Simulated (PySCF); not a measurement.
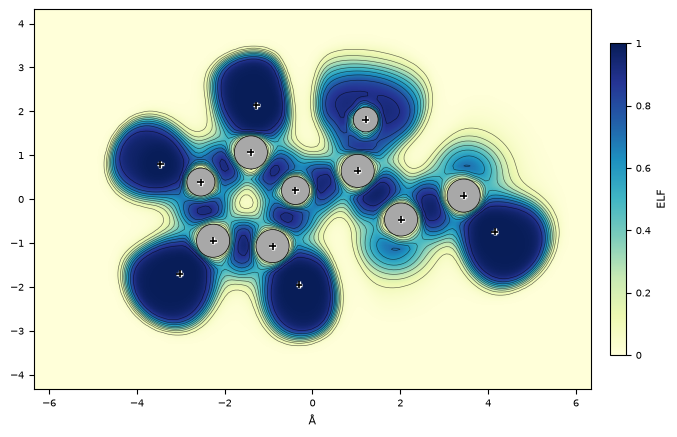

The electron localisation function on a plane through atoms (crosses mark nuclei in the plane; grey discs cover the cores).

The calculation used PySCF 2.14.0, PBE0/pcSseg-1, SCF density, gas phase, non-relativistic.

Candidates:
A. C₇H₁₀ (SMILES C=C1C=C1CCC)
B. C₃H₇FO₂Si (SMILES O=C(CCF)O[SiH3])
C. C₆H₉N₂O (SMILES CCC(=O)[n+]1cc[nH]c1) (charge +1)

### Which system is this?

Candidate C: C₆H₉N₂O on the plane of atoms C6, C7 and N8, which holds C, O, N and H. C–O (1.18 Å): the ELF peaks at about 0.85 between the atoms: a short, multiple covalent bond. C–N (1.32 Å): the ELF peaks at about 0.90 between the atoms, as expected for localised, covalent bonding.

Time and hardware: 3 timed runs behind this (PBE0/pcSseg-1 NMR shielding) needed 20 to 60 s of wall time each, on one thread of Arm Neoverse N1 or Arm Neoverse V2. Shared hosts.
